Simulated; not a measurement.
## ZrSi (model cell, started as rocksalt type): phonon inputs changed

Aim: a phonon run on ZrSi (model cell, started as rocksalt type) at the usual settings, then tests of other inputs against it.

Main program and level: unnamed code; DFT PBEsol, scalar-relativistic, plane waves, PAW; PAW set soft_1.

The structure was built from a prototype and need not be the compound's stable phase.

## 1. The structure

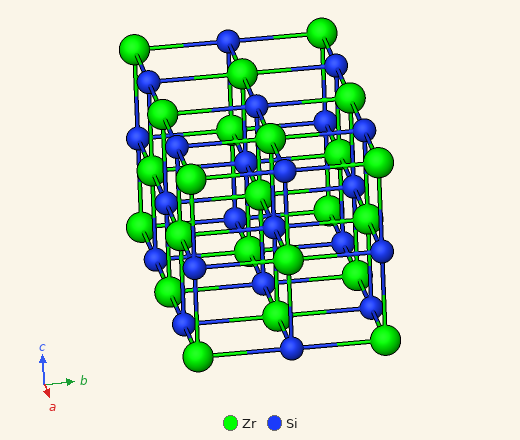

Start, viewed slightly off an axis; zirconium green, silicon blue. 2×1×1 cells are drawn. This picture shows the conventional cell, with its axes. Some periodic images of atoms are drawn too.

Structure file:

```cif
data_structure
_symmetry_space_group_name_H-M 'Fm-3m'
_symmetry_Int_Tables_number 225
_cell_length_a 5.3417
_cell_length_b 5.3417
_cell_length_c 5.3417
_cell_angle_alpha 90.000
_cell_angle_beta 90.000
_cell_angle_gamma 90.000
_cell_volume 152.42
loop_
_atom_site_label
_atom_site_type_symbol
_atom_site_symmetry_multiplicity
_atom_site_Wyckoff_symbol
_atom_site_fract_x
_atom_site_fract_y
_atom_site_fract_z
_atom_site_occupancy
Zr1 Zr 4 a 0.00000 0.00000 0.00000 1
Si1 Si 4 b 0.50000 0.00000 0.00000 1
```

## 2. Linear response at the zone centre

The cell comes from relaxations at this level that are not shown. The zone centre comes first: it holds the modes that light can see, as far as symmetry allows. No field response is asked, since the mesh shows no gap.

input.yaml

```yaml
crystal:
  lattice:
    - [0.0, 2.6708369665, 2.6708369665]
    - [2.6708369665, 0.0, 2.6708369665]
    - [2.6708369665, 2.6708369665, 0.0]
  atoms:
    - { symbol: Zr, position: [0.0, 0.0, 0.0] }
    - { symbol: Si, position: [0.5, 0.5, 0.5] }
kpoints:
  mp_grid: { grid: [16, 16, 16] }
hamiltonian:
  xc: pbesol
  pseudopotentials: { kind: paw, paw: { folder: soft_1 }, xc_functional: pbe }
scf:
  occupations: { method: methfessel_paxton, width: 0.2 }
output:
  eigenvalues: true
phonons:
  method: dfpt
```

The run is started by

```console
$ dft run input.yaml --threads 4 --pin off --max-ram 10240MiB --backend cpu --events-out ev --progress --plain --runs-dir out
```

Numbers of over 12 decimals in the logs are rounded to 6 here.

Log:

```text
Engine: dft, aarch64-unknown-linux-gnu
Pseudopotentials: kind: paw
Pseudopotential: Zr, paw, valence charge 12, recommended cutoff 420 eV (normal), soft_1/Zr.paw
Pseudopotential: Si, paw, valence charge 4, recommended cutoff 420 eV (normal), soft_1/Si.paw
Functional definition: PBEsol
  exchange = pbesol_x
  correlation = pbesol_c
Crystal: 2 atoms, lattice volume = 38.104 Å³
Basis set: ecut = 420 eV, 725 PW (Γ), exchange–correlation on 54×54×54 points (8 copies of the dense FFT grid, shifted against one another)
Bands: 12, of which v1, the nominal top of the filled ones, is band 8 counted from 1 (7 counted from 0)
Symmetry: 48 space group operations
k-points: 349 of 4096 (irreducible under 8 space group operations, time reversal used)
Non-local potential: Zr, projectors of the file, l = 0: 3, l = 1: 2, l = 2: 2, l = 3: 1
Non-local potential: Si, projectors of the file, l = 0: 2, l = 1: 2, l = 2: 1
PAW form: soft (Blöchl's): semilocal exchange-correlation on the pseudo side does not see the compensation charge
PAW frozen core: Zr, regenerated for the run's functional, and the local potential with it (the file was generated under x = pbe(κ = 0.804, μ = 0.219515), c = pbe(β = 0.066725))
PAW frozen core: Si, regenerated for the run's functional, and the local potential with it (the file was generated under x = pbe(κ = 0.804, μ = 0.219515), c = pbe(β = 0.066725))
PAW one-centre angular grid: Zr, 590 points (default); XC on 64 Gauss nodes
PAW one-centre angular grid: Si, 110 points (default); XC on 64 Gauss nodes
Initial density: superposition of atomic densities (chi_scale 0.1, normalization cell, long waves kept (reshape's long-wave potential 0.00 eV rms))
Initial wavefunctions: pseudopotential atomic-orbital guess
Functional: x = pbesol(κ = 0.804, μ = 0.123457), c = pbesol(β = 0.046)
SCF iter   1: F=—  HF=-4751.730282 eV  |F-HF|=—  |Δ(HF+E_count)|=         —  Δρ=2.91e-2  dr2=3.31e-1  ethr=3.10e-3  ⟨swp⟩=5.1  Hψ=24802  notcnv=0
preconditioner: auto → Kerker (q_TF=auto, 2.361 Å⁻¹)  [metal: Δε(μ)=0.037 eV  Ē_g=6.617 eV  σ=0.200 eV  W_gap=0.15  n_scr=14 (ndim 8)  ℏωp=17.0 eV  f_vac=0.000  D(μ)=0.47/eV (n_scr^D=0)]
SCF iter   2: F=—  HF=-4751.657298 eV  |F-HF|=—  |Δ(HF+E_count)|=   7.30e-2  S|Δr|=    0.00e0  Δρ=1.62e-2  dr2=7.51e-2  ethr=2.07e-3  ⟨swp⟩=1.4  Hψ=7162  notcnv=0
SCF iter   3: F=—  HF=-4751.646352 eV  |F-HF|=—  |Δ(HF+E_count)|=   1.09e-2  S|Δr|=    0.00e0  Δρ=3.42e-3  dr2=2.51e-3  ethr=4.69e-4  ⟨swp⟩=2.5  Hψ=5533  notcnv=0
SCF iter   4: F=—  HF=-4751.646442 eV  |F-HF|=—  |Δ(HF+E_count)|=   8.99e-5  S|Δr|=    0.00e0  Δρ=3.31e-4  dr2=2.99e-5  ethr=1.57e-5  ⟨swp⟩=1.1  Hψ=4268  notcnv=0
SCF iter   5: F=—  HF=-4751.646445 eV  |F-HF|=—  |Δ(HF+E_count)|=   3.05e-6  S|Δr|=    0.00e0  Δρ=6.69e-5  dr2=1.59e-6  ethr=1.87e-7  ⟨swp⟩=2.5  Hψ=6547  notcnv=0
SCF iter   6: F=—  HF=-4751.646445 eV  |F-HF|=—  |Δ(HF+E_count)|=   2.07e-7  S|Δr|=    0.00e0  Δρ=1.67e-5  dr2=1.34e-7  ethr=9.94e-9  ⟨swp⟩=1.9  Hψ=6320  notcnv=0
SCF iter   7: F=—  HF=-4751.646445 eV  |F-HF|=—  |Δ(HF+E_count)|=   2.22e-8  S|Δr|=    0.00e0  Δρ=1.94e-6  dr2=4.59e-10  ethr=8.37e-10  ⟨swp⟩=2.4  Hψ=5895  notcnv=0
SCF iter   8: F=—  HF=-4751.646445 eV  |F-HF|=—  |Δ(HF+E_count)|=  4.04e-10  S|Δr|=    0.00e0  Δρ=3.86e-7  dr2=2.37e-11  ethr=2.87e-12  ⟨swp⟩=2.4  Hψ=6334  notcnv=0
SCF iter   9: F=-4751.646445 eV  HF=-4751.646445 eV  |F-HF|=9.09e-13  |Δ(HF+E_count)|=  8.19e-12  S|Δr|=    0.00e0  Δρ=3.35e-8  dr2=4.24e-13  ethr=1.00e-12  ⟨swp⟩=5.0  Hψ=15184  notcnv=0
SCF 1 converged in 9 iterations: F = -4751.646445 eV  dr2 = 4.24e-13
  greatest PAW one-centre occupation: 0.995 electrons in one spin orbital (limit 2), on the Zr atom at site 0 (counted from 0), in its partial waves of l = 0
DFPT response loops at Γ: preconditioner auto → Kerker (q_TF=auto, 2.361 Å⁻¹) (partly filled bands, converged f_vac=0.000); β = 1.00, the filter's whole step (`scf.mixing.beta` (0.50) is not read by the response loops under this deck's `scf.mixing.preconditioner`; to damp them name `kerker` or `kerker_dos`, under which they read `scf.mixing.beta`, and type it under 1.00, their step now; both keys bind the ground state too); Broyden in place of MSR1
SCF converged after 9 iterations
Stability not checked: this state was not tested for a lower state beside it, because cold or Methfessel-Paxton smearing, or corrected tetrahedra, fill the levels in a way that the test cannot read (fill_not_monotonic; see scf.lower_state_search)
Free energy (F): -4751.646445 eV
Harris-Foulkes:  -4751.646445 eV  (|F-HF|=9.09e-13)
Internal energy: -4751.647012 eV  (E = F + TS)
E sigma→0 (E₀):  -4751.646587 eV
Entropy (-TS):   0.000568 eV (0.284 meV/atom)
Fermi energy:    11.893997 eV
--- Per-component energies (eV) ---
  E_band       = -95.363147
  E_kinetic    = 358.129773
  E_local      = -698.598199  (includes V_loc(G=0)·N_el)
  E_nonlocal   = 99.859054
  E_hartree    = 237.045995
  E_xc         = -210.913193
  E_vxc        = -231.884196  (∫ρ·V_xc dr)
  E_paw        = -3407.602807  (= ΣΔE_a)
  E_vpaw       = -96.961582  (= ΣTr[D̂ρ^β])
  E_aug_tail   = 0.000017  (compensation charges beyond the density's cutoff)
  E_ewald      = -1129.764934
  E_core_change = 0.197282  (= ΣΔE_core)
  E_smearing   = 0.000568  (= −TS)
  E_closure    = 0.000000  (closes the sum)
  Σ components = -4751.646445   (vs F -4751.646445, Δ=0.00e0)
--- Band table (eV; the first three rows and the last of 349) ---
  k-point 0: bands = [... 4 lower, 2.2280, 11.8996, 11.8996, 11.8996, 12.5777, 12.5777, 14.3340, 14.3340]
  k-point 1: bands = [... 4 lower, 2.2986, 11.7046, 11.8871, 11.8871, 12.3621, 12.3621, 14.3038, 14.7139]
  k-point 2: bands = [... 4 lower, 2.5073, 11.1828, 11.5667, 11.5667, 12.3271, 12.3271, 14.2419, 15.5191]
  k-point 348: bands = [... 4 lower, 4.7899, 9.2943, 9.2943, 9.6779, 14.4263, 14.4263, 14.8882, 15.3944]
--- Phonons (Γ-DFPT): 2 representative perturbations + reference, on 349 of 4096 k-points (Σ response iterations 6) ---
  k mesh reduced under 8 symmetry operations, with k and −k counted as one. Each operation leaves every solved perturbation unchanged. A smaller set is not used because it would not reduce the number of displacements times k-points to solve
  ASR residual: 1.265e-5 → 0.000e0 eV/Å²; symmetrization residual: 9.211e-8 eV/Å²
  ASR residual per site (eV/Å²): 1.80e-6 1.26e-5
  Γ frequencies (cm⁻¹): 0.00 0.00 0.00 361.97 361.97 361.97
  non-analytic LO–TO correction: not included (Born effective charges unavailable; polar crystals: no LO–TO splitting at Γ)
```

The job ended after 9.3 s (4 threads of Arm Neoverse V2, shared host; peak memory 0.7 GiB; 34 s of CPU time).

Reading the cycles: dr2 is the Hartree energy of the density residual (eV), the measure of convergence; HF is the Harris–Foulkes estimate of the energy, which meets the free energy F at convergence.

This step gave:

| Item | Value |
| --- | --- |
| volume per atom | 19.05 Å³ |
| gap on the k-mesh | 0 eV |
| sum-rule residual before enforcement | 1.26e-5 eV/Å² |
| point group | m-3m |
| highest optical mode at the zone centre (no LO-TO term) | 362.0 cm⁻¹ |
| lowest optical zone-centre mode | 362.0 cm⁻¹ |

Patterns of degenerate modes are one choice out of their space. The modes at Γ (shares of kinetic energy by element, %):

```csv
mode,frequency (cm⁻¹),symmetry,Zr %,Si %
1,0.0,acoustic,76,24
2,0.0,acoustic,76,24
3,0.0,acoustic,76,24
4,362.0,T1u,24,76
5,362.0,T1u,24,76
6,362.0,T1u,24,76
```

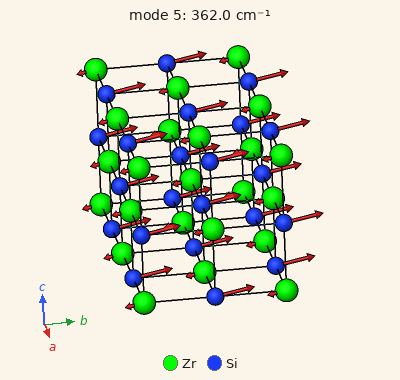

Displacement patterns of mode 5 at Γ; arrows are exaggerated. 2×1×1 conventional cells are drawn. Some periodic images of atoms are drawn too.

Before it was imposed, the acoustic sum rule was missed by 1.3e-5 eV/Å². Small misses are needed for a sound result but don't prove that mesh and cutoff are converged. The lowest optical mode is real, 362 cm⁻¹.

## 3. Phonons on a q mesh

Stability and thermal properties need the whole zone. Linear response on a 4×4×4 q mesh gives force constants as far as a supercell of that size would.

input.yaml, as its differences from that of step 2:

```diff
@@ -19 +19,8 @@
   method: dfpt
+  qmesh: [4, 4, 4]
+  temperatures: { t_max: 1000, t_step: 50 }
+  qpath:
+    path:
+      - [[0.0, 0.0, 0.0], [0.5, 0.0, 0.5], [0.625, 0.25, 0.625]]
+      - [[0.375, 0.375, 0.75], [0.0, 0.0, 0.0], [0.5, 0.5, 0.5], [0.5, 0.25, 0.75], [0.5, 0.0, 0.5]]
+    npoints: 10
```

Log:

```text
[...]
Crystal: 2 atoms, lattice volume = 38.104 Å³
Basis set: ecut = 420 eV, 725 PW (Γ), exchange–correlation on 54×54×54 points (8 copies of the dense FFT grid, shifted against one another)
Bands: 12, of which v1, the nominal top of the filled ones, is band 8 counted from 1 (7 counted from 0)
Symmetry: 48 space group operations
k-points: 145 of 4096
[...]
SCF iter   1: F=—  HF=-4751.730284 eV  |F-HF|=—  |Δ(HF+E_count)|=         —  Δρ=2.91e-2  dr2=3.31e-1  ethr=3.10e-3  ⟨swp⟩=5.1  Hψ=10306  notcnv=0
[...]
SCF iter   9: F=-4751.646445 eV  HF=-4751.646445 eV  |F-HF|=9.09e-13  |Δ(HF+E_count)|=  8.19e-12  S|Δr|=    0.00e0  Δρ=3.32e-8  dr2=4.08e-13  ethr=1.00e-12  ⟨swp⟩=5.0  Hψ=6308  notcnv=0
SCF 1 converged in 9 iterations: F = -4751.646445 eV  dr2 = 4.08e-13
[...]
iter 1 solved again at ethr=1.14e-8 eV; its pass at ethr=3.10e-3 eV (dr2=1.82e-6 eV) is discarded
SCF iter   1: F=—  HF=-4751.646445 eV  |F-HF|=—  |Δ(HF+E_count)|=         —  Δρ=1.17e-7  dr2=2.29e-12  ethr=1.14e-8  ⟨swp⟩=3.4  Hψ=16178  notcnv=0
eigensolver tolerance schedule: the retry pair's looser diagonalisation over-reported the residual by 795929.42 of it (diagonalisation noise at an unbounded share of the residual, at the tolerance the schedule requests for it); recorded, not acted on — ethr = c·dr2/N_el stays at c = 1.0e-1
[...]
SCF iter   2: F=-4751.646445 eV  HF=-4751.646445 eV  |F-HF|=9.09e-13  |Δ(HF+E_count)|=   3.83e-8  S|Δr|=    0.00e0  Δρ=3.91e-8  dr2=1.70e-13  ethr=1.00e-12  ⟨swp⟩=5.5  Hψ=6901  notcnv=0
SCF 2 converged in 2 iterations: F = -4751.646445 eV  dr2 = 1.70e-13
phonons: the bands overlap, so this run is a metal and interpolates without the dipole-dipole term. If the crystal is really an insulator or semiconductor, its LO-TO splitting is missing
NSCF: frozen V_eff on 145 k-points
WARN: eigensolver did not converge in 12 slots of this pass, the one above among them; of largest residual over every band (k=86): 1 band(s) unlocked (lowest unlocked band 11, counted from 0; max residual 5.23e-4 eV among the unlocked bands, 5.23e-4 eV over every band); of lowest unlocked band (k=14): band 11
[...]
DFPT response loops at q = (0, 0, 0) (fractional): preconditioner auto → Kerker (q_TF=auto, 2.361 Å⁻¹) (partly filled bands, converged f_vac=0.000); β = 1.00, the filter's whole step (`scf.mixing.beta` (0.50) is not read by the response loops under this deck's `scf.mixing.preconditioner`; to damp them name `kerker` or `kerker_dos`, under which they read `scf.mixing.beta`, and type it under 1.00, their step now; both keys bind the ground state too); Broyden in place of MSR1
[...]
SCF converged after 9 iterations
[...]
Free energy (F): -4751.646445 eV
[...]
Internal energy: -4751.647012 eV  (E = F + TS)
E sigma→0 (E₀):  -4751.646587 eV
Entropy (-TS):   0.000568 eV (0.284 meV/atom)
Fermi energy:    11.893997 eV
[...]
--- Band table (eV; the first three rows and the last of 145) ---
  k-point 0: bands = [... 4 lower, 2.2280, 11.8996, 11.8996, 11.8996, 12.5777, 12.5777, 14.3340, 14.3340]
  k-point 1: bands = [... 4 lower, 2.2986, 11.7046, 11.8871, 11.8871, 12.3621, 12.3621, 14.3038, 14.7139]
  k-point 2: bands = [... 4 lower, 2.5073, 11.1828, 11.5667, 11.5667, 12.3271, 12.3271, 14.2419, 15.5191]
  k-point 144: bands = [... 4 lower, 4.7899, 9.2943, 9.2943, 9.6779, 14.4263, 14.4263, 14.8882, 15.3944]
--- Phonons (Γ-DFPT): 2 representative perturbations + reference (Σ response iterations 6) ---
  ASR residual: 1.258e-5 → 0.000e0 eV/Å²; symmetrization residual: 3.278e-7 eV/Å²
  ASR residual per site (eV/Å²): 3.82e-6 1.26e-5
  Γ frequencies (cm⁻¹): 0.00 0.00 0.00 361.97 361.97 361.97
--- Phonons (arbitrary-q DFPT): 8 irreducible q on the 4×4×4 mesh ---
  q = [0.0000, 0.0000, 0.0000] (star 1, of the zone-centre solve; hermiticity 6.34e-8, symmetrization 1.28e-13): 0.00 0.00 0.00 361.97 361.97 361.97
  q = [0.0000, 0.0000, 0.2500] (star 8, 2 solved perturbations on 2176 of 4096 k-point pairs; hermiticity 1.42e-7, symmetrization 8.07e-14): 114.25 114.25 144.40 343.79 343.79 359.88
[...]
q = [0.0000, 0.2500, 0.2500] (star 6, 4 solved perturbations in 3616 linear systems a pass and spin channel, the states on 1160 of 4096 k-point pairs; hermiticity 7.73e-8, symmetrization 4.42e-14): 75.29 75.29 186.33 325.08 352.88 352.88
[...]
sum rule: each row above includes the acoustic sum rule's correction from the zone centre's row sums; it moved no ω² by more than (0.35 cm⁻¹)²
  mesh force constants: q→R imaginary residual 4.89e-18; ASR residual 1.258e-5 → 0.000e0 eV/Å²; symmetrization residual 1.776e-15 eV/Å²
  interpolated dispersion: 62 rows × 6 modes
  density of states and harmonic sums: on the 20×20×20 q-mesh, interpolated from the force constants of a 4×4×4 supercell (no non-analytic term)
  largest difference from the sums on the solved wave vectors: F 1.16e-2 eV, S 1.56e-5 and C_V 4.01e-6 eV/K
  zero-point energy: 0.091392 eV/cell   skipped modes (ω ≤ 0): 3   left out of the sums: 6.25e-5 of the cell's modes: C_V's classical limit lies that fraction below 3 k_B per atom; for a crystal, a wire or a layer, F and S can be off by more, and a phonons.interpolated_qmesh denser along its periods is the remedy for the sampling
```

Run time: 5 min. Hardware: 4 threads; peak memory 3.8 GiB.

Numbers from this step:

```
lowest frequency on the path                               : 0 cm⁻¹
highest frequency on the path or at a solved wavevector    : 362 cm⁻¹
mean frequency                                             : 245.7 cm⁻¹
Debye temperature (second moment)                          : 493 K
logarithmic mean frequency                                 : 221.2 cm⁻¹
lowest mode on the q mesh (acoustic modes at Γ apart)      : 75.29 cm⁻¹
zero-point energy per atom                                 : 45.7 meV
heat capacity at 300 K                                     : 21.93 J/(mol atoms K)
vibrational entropy at 300 K                               : 25.07 J/(mol atoms K)
edges of the widest gap between branches, on path and mesh : 224.9, 319.6 cm⁻¹
```

Frequencies (cm⁻¹) solved at each irreducible wavevector; negative means imaginary. Frequencies by wavevector, by row:

```csv
q in reciprocal lattice units,star,mode 1,mode 2,mode 3,mode 4,mode 5,mode 6
0 0 0,1,0,0,0,362,362,362
0 0 0.25,8,114.2,114.2,144.4,343.8,343.8,359.9
0 0 -0.5,4,179.1,179.1,224.9,320,320,350.5
0 0.25 0.25,6,75.3,75.3,186.3,325.1,352.9,352.9
0 0.25 -0.5,24,152.5,156.1,176.8,333,335.4,354.3
0 0.25 -0.25,12,98.2,179,207.2,322.6,344.3,354.7
0 -0.5 -0.5,3,115.1,115.1,124.2,334.1,345.7,345.7
0.25 -0.5 -0.25,6,123.8,123.8,199.6,337.2,348.9,348.9
```

Symmetry leaves 8 wavevectors to solve. The lowest mode among them, the acoustic zeros apart, lies at q = (0, 0.25, 0.25) and is real, 75.3 cm⁻¹.

## 4. Test: a supercell key

The change under test: a supercell key. Against the base run the input also has no q mesh and a cap on SCF iterations.

This step: DFT PBEsol, scalar-relativistic, plane waves, PAW.

input.yaml, the sections that differ from step 3:

```yaml
scf:
  occupations: { method: methfessel_paxton, width: 0.2 }
  max_iter: 80
phonons:
  method: dfpt
  supercell: [2, 2, 2]
# crystal, kpoints, hamiltonian, output: as in step 3
```

Log:

```text
Error: invalid value for `phonons.supercell`: set with method: dfpt — a finite-displacement knob: the key is read under method: fd alone, which displaces atoms in that supercell; dfpt displaces nothing. How far the force constants reach is set under fd by supercell's repeats or qmesh's divisions, and under dfpt by the divisions of qmesh, the mesh of wave vectors that it solves, the costly one; without qmesh dfpt forms no density of states and no thermodynamic sums. Remove supercell
```

Run time: 0.02 s. Hardware: 4 threads; peak memory 0.031 GiB.

The input was rejected at the start.

The program's message: “Error: invalid value for `phonons.supercell`: set with method: dfpt — a finite-displacement knob: the key is read under method: fd alone, which displaces atoms in that supercell; dfpt displaces nothin …”

The fault put into the input: a supercell asked of linear response.

[end of part 1 of 2]

[Logs are printed without paths, hosts, clocks, repeated set-up lines and the standing remarks that a program may print on its own settings, such as how far it seeks lower states.]

[Hosts, paths, dates, database ids (printed as entryN), source tags and the programs' standing remarks are cut or masked in the printed files.]
